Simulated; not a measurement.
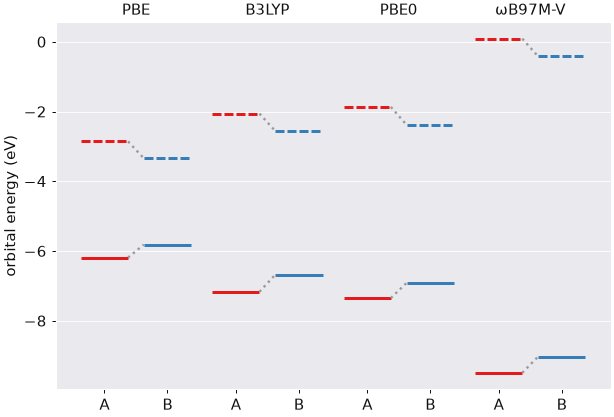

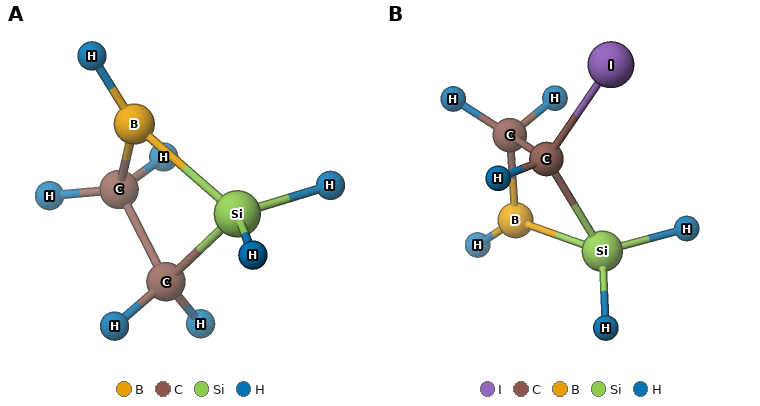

One change: A, C₂H₇BSi (SMILES B1CC[SiH2]1), becomes B, C₂H₆BISi (SMILES I[C@H]1CB[SiH2]1). H on C is replaced by I. HOMO (solid) and LUMO (dashed) computed in def2-TZVPP at PBE0-D4/def2-TZVP geometries, both minima by their frequencies, gas phase. Empty levels above zero depend strongly on the basis.

Question: What does the change do to HOMO and LUMO?

Answer: PBE: the HOMO rises by 0.37 eV, the LUMO falls by 0.48 eV, and the separation goes from 3.33 to 2.48 eV. B3LYP: the HOMO rises by 0.49 eV, the LUMO falls by 0.50 eV, and the separation goes from 5.11 to 4.12 eV. PBE0: the HOMO rises by 0.44 eV, the LUMO falls by 0.52 eV, and the separation goes from 5.48 to 4.53 eV. ωB97M-V: the HOMO rises by 0.46 eV, the LUMO falls by 0.51 eV, and the separation goes from 9.58 to 8.61 eV.

Question: Do the functionals agree on the effect?

Answer: They agree on the direction for both levels; the HOMO shift lies between 0.37 and 0.49 eV and the LUMO shift between −0.52 and −0.48 eV, while the separations themselves differ by up to 6.3 eV between functionals.

Caveats: core potentials past krypton; spin-orbit coupling is left out, and with I it can shift these values.
